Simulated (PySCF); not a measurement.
Input

```
{"job": {"kind": "nmr", "xc": "PBE0", "basis": "pcSseg-1"}, "charge": 0, "multiplicity": 1}
F      2.254651     1.029830     1.381693
Al     3.386498     0.298874     0.400702
N      2.097021    -0.303342    -1.022035
C      0.999305    -0.632252    -1.089379
C     -0.379038    -0.999042    -1.115949
C     -1.094720    -0.245674    -0.001872
C     -2.573791    -0.029519    -0.109203
C     -1.633089     1.125375    -0.272972
H      3.834455    -1.103237     0.883233
H      4.361576     1.229292    -0.339059
H     -0.457689    -2.080901    -0.966457
H     -0.807865    -0.746386    -2.089676
H     -0.676688    -0.434444     0.978223
H     -3.082939    -0.402513    -0.985200
H     -3.162603    -0.094542     0.792190
H     -1.571160     1.860653     0.512819
H     -1.500923     1.539859    -1.261062
```

Launched as:

```sh
OMP_NUM_THREADS=1 python probes_run.py task.json out
```

Geometry: GFN2-xTB.

Level of theory: PySCF 2.14.0, PBE0/pcSseg-1, SCF density, gas phase, non-relativistic.

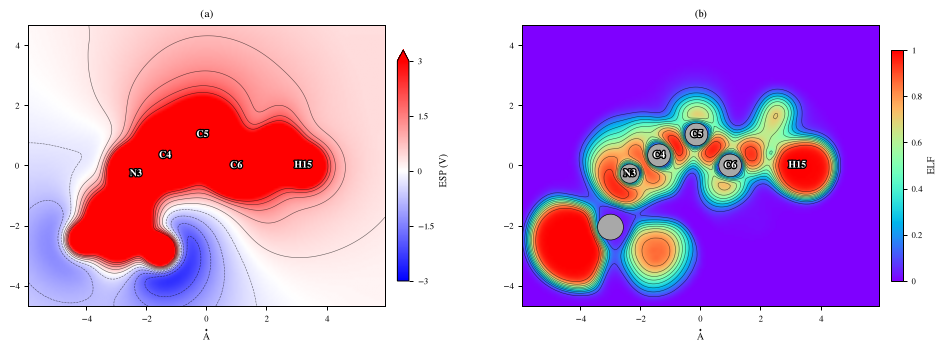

C5H9AlFN. (a) electrostatic potential; (b) ELF on the plane of atoms C4, C5 and C6. Grey discs cover the atomic cores in the ELF map.

### What do the fields say about this system?

- Atoms in the plane: N, C and H.
- C–N (1.15 Å): the ELF peaks at about 0.90 between the atoms (a multiple bond).
- C–C (1.43 Å): the ELF peaks at about 0.95 between the atoms, as expected for a covalent bond.
- C–C (1.52 Å): the ELF peaks at about 0.95 between the atoms (a covalent bond).
- The ELF also peaks beside F1, away from the bonds: lone-pair regions.
- Outside the dense part of the molecule the potential is most negative (−2.4 V) near F1, which lies off the plane.

Timing: the PBE0/pcSseg-1 NMR shielding run behind this (17 atoms in its input) needed 1.9 min on one thread of Intel Xeon at 2.5 GHz, with a peak memory of 0.84 GiB. The host was shared with other jobs, which can slow a run.
